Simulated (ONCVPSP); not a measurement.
# Os: two inputs for an ONCV potential

Aim: run the settings below and read what the generator makes of them, then set beside them a closely related input and test what it gives.

The numbers are computed with ONCVPSP 4.0.1 (BLYP, scalar-relativistic, spin-unpolarised reference atom).

**1. Starting point**

The settings as typed:

```
element                 : osmium (Os, Z = 76)
type                    : optimised norm-conserving Vanderbilt (ONCV)
frozen core             : [Kr] 4d10 4f14
valence charge          : 16
reference configuration : 5s2 5p6 5d6 (charge +2)
partial waves           : 5s: rc 1.60 bohr, ncon 5, nbas 8, qcut 10.5 1/bohr, local; 5p: rc 2.00 bohr, ncon 4, nbas 8, qcut 6.9 1/bohr, 2 projectors, debl 1.4 Ha; 5d: rc 2.55 bohr, ncon 5, nbas 9, qcut 5.4 1/bohr, 2 projectors, debl 0.7 Ha; f scattering state at 0.47 Ha: rc 2.60 bohr, ncon 3, nbas 7, qcut 4.5 1/bohr, 2 projectors, debl 3.9 Ha
local potential         : the s channel
core correction         : Teter function, fcfact 5.5, rcfact 1.6
```

The nodes and maxima of the atom's own shells, from an earlier all-electron run, set the scale for the radii.

All-electron outer shells of the reference configuration (BLYP, scalar-relativistic, ld1.x):

| shell | level (eV) | outermost node (bohr) | outermost maximum (bohr) |
| --- | --- | --- | --- |
| 4f | -69.01 | – | 0.40 |
| 5p | -67.93 | 0.55 | 1.03 |
| 5d | -22.85 | 0.60 | 1.34 |
| 6s | -20.94 | 1.20 | 2.33 |
| 6p | -13.93 | 1.41 | 2.95 |

**2. Running these settings**

The input, Os.dat:

```
# ATOM AND REFERENCE CONFIGURATION
# atsym  z   nc   nv     iexc    psfile
  Os 76.00   10    3  -106131      upf
#
#   n    l    f
    1    0    2.00
    2    0    2.00
    2    1    6.00
    3    0    2.00
    3    1    6.00
    3    2   10.00
    4    0    2.00
    4    1    6.00
    4    2   10.00
    4    3   14.00
    5    0    2.00
    5    1    6.00
    5    2    6.00
#
# PSEUDOPOTENTIAL AND OPTIMIZATION
# lmax
    3
#
#   l,   rc,      ep,       ncon, nbas, qcut
    0    1.60    0.00    5    8   10.50
    1    2.00    0.00    4    8    6.90
    2    2.55    0.00    5    9    5.40
    3    2.60    0.47    3    7    4.50
#
# LOCAL POTENTIAL
# lloc, lpopt,  rc(5),   dvloc0
    0    5    1.60    0.00
#
# VANDERBILT-KLEINMAN-BYLANDER PROJECTORs
# l, nproj, debl
    0    0    3.80
    1    2    1.40
    2    2    0.70
    3    2    3.90
#
# MODEL CORE CHARGE
# icmod, fcfact, rcfact
    3    5.50    1.60
#
# LOG DERIVATIVE ANALYSIS
# epsh1, epsh2, depsh
   -5.00    5.00    0.04
#
# OUTPUT GRID
# rlmax, drl
    6.00    0.01
#
# TEST CONFIGURATIONS
# ncnf
    4
# nvcnf
#   n    l    f
    4
    5    0    2.00
    5    1    6.00
    5    2    6.00
    6    0    2.00
#
    4
    5    0    2.00
    5    1    6.00
    5    2    6.00
    6    0    1.00
#
    3
    5    0    2.00
    5    1    6.00
    5    2    5.00
#
    5
    5    0    2.00
    5    1    6.00
    5    2    6.00
    6    0    1.00
    6    1    1.00
#
```

The run is started by

```
$ oncvpsp.x < Os.dat > Os.out
```

What the program wrote to Os.out (without the consistency checks and plot data):

```text
ONCVPSP  (Optimized Norm-Conservinng Vanderbilt PSeudopotential)
scalar-relativistic version 4.0.1

#   n    l    f        energy (Ha)
    1    0    2.00    -2.7159800E+03
    2    0    2.00    -4.7353077E+02
    2    1    6.00    -4.1237393E+02
    3    0    2.00    -1.1067147E+02
    3    1    6.00    -9.2719252E+01
    3    2   10.00    -7.2675807E+01
    4    0    2.00    -2.3842271E+01
    4    1    6.00    -1.7955163E+01
    4    2   10.00    -1.0651111E+01
    4    3   14.00    -2.5360479E+00
    5    0    2.00    -3.9934248E+00
    5    1    6.00    -2.4962645E+00
    5    2    6.00    -8.3966733E-01

Reference configufation results
  iterations    31
  all-electron total energy (Ha)   -1.72538568D+04

Begin loop to  construct optimized pseudo wave functions
and semi-local pseudopoentials for all angular momenta

Calculating optimized projector #   1

 for l=   0

    Fraction of norm inside rc  0.950537
    Optimizing pswf for qcut=  10.50 a_B^-1,  ecut=  55.08 Ha
    Residual kinetic energy error=  6.88D-08 Ha
 ERROR pspot:  first pseudo wave function has node,          program will stop
 ERROR pspot: try changing psp parameters for this l
```

Run time: 0.38 s. Hardware: 1 thread, shared host.

**3. What went wrong**

The generator stops with "ERROR pspot: first pseudo wave function has node, program will stop". The reason: the optimised pseudo-wave of the first projector has a node, so the radial equation cannot be inverted for a potential.

The neighbouring input differs in this: s: qcut 10.5 → 6.3 1/bohr.

**4. The second input**

Os.dat, as its differences from that of step 2:

```diff
@@ -24,3 +24,3 @@
 #   l,   rc,      ep,       ncon, nbas, qcut
-    0    1.60    0.00    5    8   10.50
+    0    1.60    0.00    5    8    6.30
     1    2.00    0.00    4    8    6.90
```

The run is started by

```
$ oncvpsp.x < Os.dat > Os.out
```

Output in Os.out (without the consistency checks and plot data):

```text
ONCVPSP  (Optimized Norm-Conservinng Vanderbilt PSeudopotential)
scalar-relativistic version 4.0.1

#   n    l    f        energy (Ha)
    1    0    2.00    -2.7159800E+03
    2    0    2.00    -4.7353077E+02
    2    1    6.00    -4.1237393E+02
    3    0    2.00    -1.1067147E+02
    3    1    6.00    -9.2719252E+01
    3    2   10.00    -7.2675807E+01
    4    0    2.00    -2.3842271E+01
    4    1    6.00    -1.7955163E+01
    4    2   10.00    -1.0651111E+01
    4    3   14.00    -2.5360479E+00
    5    0    2.00    -3.9934248E+00
    5    1    6.00    -2.4962645E+00
    5    2    6.00    -8.3966733E-01

Reference configufation results
  iterations    31
  all-electron total energy (Ha)   -1.72538568D+04

Begin loop to  construct optimized pseudo wave functions
and semi-local pseudopoentials for all angular momenta

Calculating optimized projector #   1

 for l=   0

    Fraction of norm inside rc  0.950537
    Optimizing pswf for qcut=   6.30 a_B^-1,  ecut=  19.86 Ha
    Residual kinetic energy error=  2.52D-03 Ha

    Energy error per electron        Cutoff
         Ha          eV             Ha
         0.01000     0.27211       16.40
         0.00100     0.02721       34.46
         0.00010     0.00272       63.29
         0.00001     0.00027       72.12

WARNING wellstate: moderately localized bound state found for n= 6 l=  1
WARNING scattering state with energy  0.05000000
WARNING will be used for the first projector

   Wellstate for l =  1  n =  7
     eigenvalue =   0.0500
     asymptotic potential =   0.5500
     half-point radius =  5.6995

Calculating optimized projector #   1

 for l=   1

    Fraction of norm inside rc  0.964191
    Optimizing pswf for qcut=   6.91 a_B^-1,  ecut=  23.87 Ha
    Residual kinetic energy error=  1.46D-08 Ha

    Energy error per electron        Cutoff
         Ha          eV             Ha
         0.01000     0.27211       10.69
         0.00100     0.02721       13.69
         0.00010     0.00272       16.38
         0.00001     0.00027       18.63

Calculating optimized projector #   2

 for l=   1

    Fraction of norm inside rc  0.070882
    Optimizing pswf for qcut=   6.91 a_B^-1,  ecut=  23.87 Ha
    Residual kinetic energy error=  8.56D-07 Ha

    Energy error per electron        Cutoff
         Ha          eV             Ha
         0.01000     0.27211        8.06
         0.00100     0.02721       10.94
         0.00010     0.00272       13.24
         0.00001     0.00027       16.03

WARNING wellstate: negative energy specified for n= 6 l=  2
WARNING scattering state with energy  0.25000000
WARNING will be used for the first projector

   Wellstate for l =  2  n =  7
     eigenvalue =   0.2500
     asymptotic potential =   0.7500
     half-point radius =  6.7548

Calculating optimized projector #   1

 for l=   2

    Fraction of norm inside rc  0.886549
    Optimizing pswf for qcut=   5.41 a_B^-1,  ecut=  14.61 Ha
    Residual kinetic energy error=  9.42D-05 Ha

    Energy error per electron        Cutoff
         Ha          eV             Ha
         0.01000     0.27211       10.16
         0.00100     0.02721       12.56
         0.00010     0.00272       14.78
         0.00001     0.00027       40.40

Calculating optimized projector #   2

 for l=   2

    Fraction of norm inside rc  0.092597
    Optimizing pswf for qcut=   5.41 a_B^-1,  ecut=  14.61 Ha
    Residual kinetic energy error=  8.26D-05 Ha

    Energy error per electron        Cutoff
         Ha          eV             Ha
         0.01000     0.27211        9.09
         0.00100     0.02721       12.05
         0.00010     0.00272       14.47
         0.00001     0.00027       28.64

   Wellstate for l =  3  n =  6
     eigenvalue =   0.4700
     asymptotic potential =   0.9700
     half-point radius =  5.5316

   Wellstate for l =  3  n =  9
     eigenvalue =   4.3700
     asymptotic potential =   4.8700
     half-point radius =  4.6398

Calculating optimized projector #   1

 for l=   3

    Fraction of norm inside rc  0.270260
    Optimizing pswf for qcut=   4.49 a_B^-1,  ecut=  10.09 Ha
    Residual kinetic energy error=  1.35D-04 Ha

    Energy error per electron        Cutoff
         Ha          eV             Ha
         0.01000     0.27211        6.25
         0.00100     0.02721        8.41
         0.00010     0.00272       11.44
         0.00001     0.00027       33.14

Calculating optimized projector #   2

 for l=   3

    Fraction of norm inside rc  0.128816
    Optimizing pswf for qcut=   4.49 a_B^-1,  ecut=  10.09 Ha
    Residual kinetic energy error=  4.62D-02 Ha

    Energy error per electron        Cutoff
         Ha          eV             Ha
         0.01000     0.27211       16.40
         0.00100     0.02721       41.72
         0.00010     0.00272       69.87

Construct Vanderbilt / Kleinmman-Bylander projectors

B matrix Hermiticity error, ll=   1
   1   2   -2.5849E-04

  Orthonormal projector coefficients  1.6759E+01  1.5009E+00

B matrix Hermiticity error, ll=   2
   1   2   -7.7234E-05

  Orthonormal projector coefficients  1.8391E+00 -9.6480E-01

B matrix Hermiticity error, ll=   3
   1   2    6.2439E-05

  Orthonormal projector coefficients  2.7724E+00 -2.5892E+00

Model core correction analysis
  based on d2Exc/dn_idn_j

d2excae - all-electron derivatives

   -2.725327D-02   -2.382994D-02   -1.253962D-02
   -2.382997D-02   -2.368407D-02   -1.596172D-02
   -1.253959D-02   -1.596165D-02   -1.902954D-02

d2excps - pseudofunction derivatives with no core correction

   -4.557933D-02   -3.577447D-02   -1.430157D-02
   -3.577597D-02   -3.153828D-02   -1.745432D-02
   -1.430167D-02   -1.745427D-02   -2.135168D-02

rms 2nd derivative error    8.812676E-03

rmatch, rhocmatch    0.8842   12.7623

Teter function model core charge with specified parameters

d2excps - pseudofunction derivatives with core correction

   -2.232584D-02   -1.952949D-02   -1.000469D-02
   -1.952951D-02   -1.883896D-02   -1.296040D-02
   -1.000463D-02   -1.296030D-02   -1.797303D-02

rms 2nd derivative error    3.601336E-03

Pseudoatom total energy  -91.486184

Diagnostic tests using Vanderbilt-Kleinman-Bylander pseudopotentials
  1 or more projectors used as specified by nproj input data

   l    rcore       rmatch      e in        delta e   norm test  slope test

   0   1.6083050   1.6571367  -3.9934248   0.0000020   1.0000042   0.9999925

   1   2.0067520   2.0676814  -2.4962645   0.0000023   1.0002526   1.0002487
   1   2.0067520   2.0676814   0.0500000   0.0000168   1.0001857   1.0001857

   2   2.5645485   2.6424138  -0.8396673  -0.0000013   1.0000935   1.0000993
   2   2.5645485   2.6424138   0.2500000   0.0000079   1.0001189   1.0001189

   3   2.6109879   2.6902632   0.4700000  -0.0000627   0.9999910   0.9999910
   3   2.6109879   2.6902632   4.3700000  -0.0002009   0.9997275   0.9997275

 Testing for bound ghosts
   n   l    E NL Schr. Eq   E Basis Diag.   E Cutoff

   2   1       -2.496262       -2.496233     75.76

   3   2       -0.839669       -0.839628     67.57

   4   3       -0.163622       -0.115630     43.51

 Testing for highly-localized positive-energy ghosts
       l    <radius>/rc     E Basis Diag.   E Cutoff

       1        0.363130       32.077490     75.76  WARNING - GHOST(+)

Test configuration 0

   n   l     f        eae           eps        diff
   1   0  2.0000-2715.97998113
   2   0  2.0000 -473.53077376
   2   1  6.0000 -412.37393290
   3   0  2.0000 -110.67147322
   3   1  6.0000  -92.71925249
   3   2 10.0000  -72.67580680
   4   0  2.0000  -23.84227081
   4   1  6.0000  -17.95516324
   4   2 10.0000  -10.65111122
   4   3 14.0000   -2.53604790
   5   0  2.0000   -3.99342483   -3.99342283    2.00D-06
   5   1  6.0000   -2.49626452   -2.49626217    2.35D-06
   5   2  6.0000   -0.83966733   -0.83966863   -1.30D-06

    Total energies and differences
      AE_ref= -1.72538568D+04  AE_tst= -1.72538568D+04  dif=  0.00D+00
      PS_ref= -9.14861839D+01  PS_tst= -9.14861839D+01  dif=  8.81D-13
      PSP excitation error= -8.81D-13

Test configuration 1

   n   l     f        eae           eps        diff
   1   0  2.0000-2715.34167123
   2   0  2.0000 -472.89756846
   2   1  6.0000 -411.74057819
   3   0  2.0000 -110.03789883
   3   1  6.0000  -92.08566942
   3   2 10.0000  -72.04255001
   4   0  2.0000  -23.20839239
   4   1  6.0000  -17.32135250
   4   2 10.0000  -10.01754836
   4   3 14.0000   -1.90269636
   5   0  2.0000   -3.36032157   -3.30652918    5.38D-02
   5   1  6.0000   -1.86260174   -1.81598663    4.66D-02
   5   2  6.0000   -0.22439250   -0.19380779    3.06D-02
   6   0  2.0000   -0.22268015   -0.25516335   -3.25D-02

    Total energies and differences
      AE_ref= -1.72538568D+04  AE_tst= -1.72548313D+04  dif= -9.74D-01
      PS_ref= -9.14861839D+01  PS_tst= -9.25650109D+01  dif= -1.08D+00
      PSP excitation error=  1.04D-01

Test configuration 2

   n   l     f        eae           eps        diff
   1   0  2.0000-2715.64017938
   2   0  2.0000 -473.19389958
   2   1  6.0000 -412.03696831
   3   0  2.0000 -110.33453472
   3   1  6.0000  -92.38230864
   3   2 10.0000  -72.33902826
   4   0  2.0000  -23.50522314
   4   1  6.0000  -17.61815771
   4   2 10.0000  -10.31425320
   4   3 14.0000   -2.19937096
   5   0  2.0000   -3.65731918   -3.62590558    3.14D-02
   5   1  6.0000   -2.16030350   -2.13317506    2.71D-02
   5   2  6.0000   -0.51511179   -0.49738630    1.77D-02
   6   0  1.0000   -0.48311736   -0.53416063   -5.10D-02

    Total energies and differences
      AE_ref= -1.72538568D+04  AE_tst= -1.72544810D+04  dif= -6.24D-01
      PS_ref= -9.14861839D+01  PS_tst= -9.21732567D+01  dif= -6.87D-01
      PSP excitation error=  6.29D-02

Test configuration 3

   n   l     f        eae           eps        diff
   1   0  2.0000-2716.48623381
   2   0  2.0000 -474.03879983
   2   1  6.0000 -412.88197607
   3   0  2.0000 -111.17685340
   3   1  6.0000  -93.22463561
   3   2 10.0000  -73.18167810
   4   0  2.0000  -24.34658286
   4   1  6.0000  -18.45946152
   4   2 10.0000  -11.15541932
   4   3 14.0000   -3.03933812
   5   0  2.0000   -4.48881617   -4.48753099    1.29D-03
   5   1  6.0000   -2.98190853   -2.98190438    4.15D-06
   5   2  5.0000   -1.28242656   -1.28186417    5.62D-04

    Total energies and differences
      AE_ref= -1.72538568D+04  AE_tst= -1.72527998D+04  dif=  1.06D+00
      PS_ref= -9.14861839D+01  PS_tst= -9.04291308D+01  dif=  1.06D+00
      PSP excitation error=  3.18D-05

Test configuration 4

   n   l     f        eae           eps        diff
   1   0  2.0000-2715.40799279
   2   0  2.0000 -472.96273173
   2   1  6.0000 -411.80572669
   3   0  2.0000 -110.10339821
   3   1  6.0000  -92.15116376
   3   2 10.0000  -72.10794945
   4   0  2.0000  -23.27407408
   4   1  6.0000  -17.38701306
   4   2 10.0000  -10.08314164
   4   3 14.0000   -1.96827236
   5   0  2.0000   -3.42611562   -3.39768143    2.84D-02
   5   1  6.0000   -1.92862162   -1.90455712    2.41D-02
   5   2  6.0000   -0.28541258   -0.27060623    1.48D-02
   6   0  1.0000   -0.26786850   -0.31646374   -4.86D-02
   6   1  1.0000   -0.07558104   -0.07203326    3.55D-03

    Total energies and differences
      AE_ref= -1.72538568D+04  AE_tst= -1.72546467D+04  dif= -7.90D-01
      PS_ref= -9.14861839D+01  PS_tst= -9.23337558D+01  dif= -8.48D-01
      PSP excitation error=  5.77D-02
```

It took 8 s on 1 thread, shared host.

The projector energies used in the p channel were -2.496, 0.050 Ha; the program set a typed value aside. The projector energies used in the d channel were -0.840, 0.250 Ha; the program set a typed value aside.

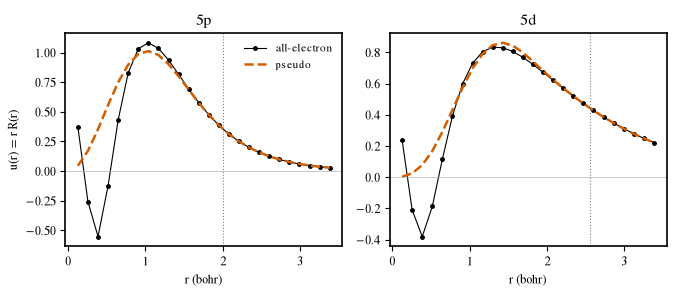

All-electron and pseudo partial waves (5p, 5d), with the matching radii dotted. The curves join 26 sampled radii, too few to resolve the innermost nodes.

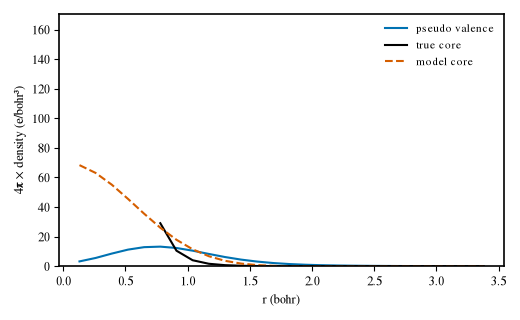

Valence density, true core and model core. The true core is left out near the nucleus, where the program caps it.

**5. Transferability, from the output's test configurations**

Energies count from the reference configuration 5s2 5p6 5d6; the error is all-electron less pseudo.

```tsv
valence configuration	charge	ΔE all-electron (eV)	error AE − PS (meV)
5s2 5p6 5d6 6s2	0	-26.526	+2830
5s2 5p6 5d6 6s1	+1	-16.985	+1712
5s2 5p6 5d5	+3	28.765	+0.9
5s2 5p6 5d6 6s1 6p1	0	-21.494	+1570
```

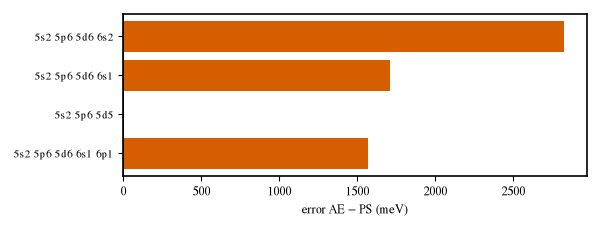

Error of the potential in each test configuration.

**6. Scattering by logarithmic derivatives**

Taken from the files of the generation run. The phase is arctan(r·R′/R) of the radial function R, unwrapped, with energies in Ha. A pole is an energy at which the radial function vanishes at the test radius. The pseudo phase is shifted by a multiple of π to meet the all-electron one at the reference energy. Levels narrower than the energy grid can be missing from the poles. Where the grid stepped over a known ghost or core level, its pole and its step of π were put in at the level's energy. The last column is the largest difference on the grid between −0.5 and +0.5 Ha.

| channel | radius (bohr) | reference (Ha) | poles AE | poles PS | window around the reference with phases within 0.05 rad (Ha) | largest difference near zero (rad) |
| --- | --- | --- | --- | --- | --- | --- |
| s | 1.63 | -3.99 | -3.52 | -3.53, 3.25 | -4.6 to -2.0 | 1.258 |
| p | 2.03 | -2.50 | -2.28, 3.75 | -2.28, 3.84 | the whole range | 0.000 |
| d | 2.60 | -0.84 | -0.62, 2.64 | -0.62, 2.67 | below 4.3 | 0.000 |
| f | 2.64 | 0.47 | -2.54, 1.18, 4.50 | 1.20, 4.50 | -2.5 to 1.9 | 0.008 |

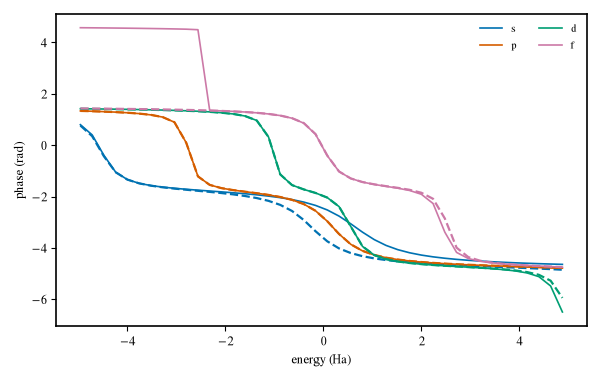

All-electron (solid) and pseudo (dashed) phases against energy.

**7. Convergence and ghost test**

From the same output: the cutoffs (Ha) at which the residual kinetic energy of the hardest occupied pseudo-wave falls to 1 and 0.1 mHa per electron are 34 Ha and 63 Ha.

The program's own ghost test: no bound ghost flagged; GHOST(+) flagged for p at 872.9 eV.

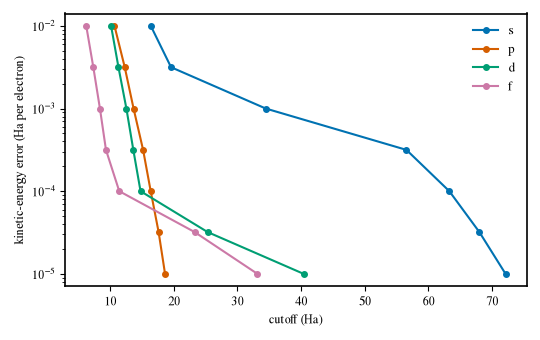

Convergence profile of the first projector's wave in each channel.

**8. Results**

```
                                                quantity                                                                        value
                                             first input  failed: ERROR pspot: first pseudo wave function has node, program will stop
                                            second input                                                                    generated
  cutoffs for 1 and 0.1 mHa per electron, occupied waves                                                              34 Ha and 63 Ha
                                            bound ghosts                                                                   none found
                                          GHOST(+) flags                                                                  p at 873 eV
                            largest test error (AE − PS)                                               +2830 meV, for 5s2 5p6 5d6 6s2
largest phase difference near zero energy, channels read                                                                    1.258 rad
 rms error of d²Exc/dn², without and with the model core                                                            8.81 and 3.60 mHa
                 projector energies reset by the program                                     p: -2.496, 0.050 Ha; d: -0.840, 0.250 Ha
```

**Reading.** So this one change separates a failed generation from a finished one. By total energies transferability is poor: the largest error is 2830 meV on 26.5 eV, for 5s2 5p6 5d6 6s2. By its cutoff, 34 Ha for the looser tolerance, it is of middling hardness. The 5s wave sets it; 5p needs 14 Ha. No bound ghost shows below the valence levels. Near zero energy the largest phase difference among the channels read is 1.26 rad, in the s channel. The program also flags highly localised states, GHOST(+) (p). Note that the frozen 4f shell (-69 eV) lies no deeper than the valence 5s shell (-109 eV). These are tests on the free atom; a crystal test is still owed.
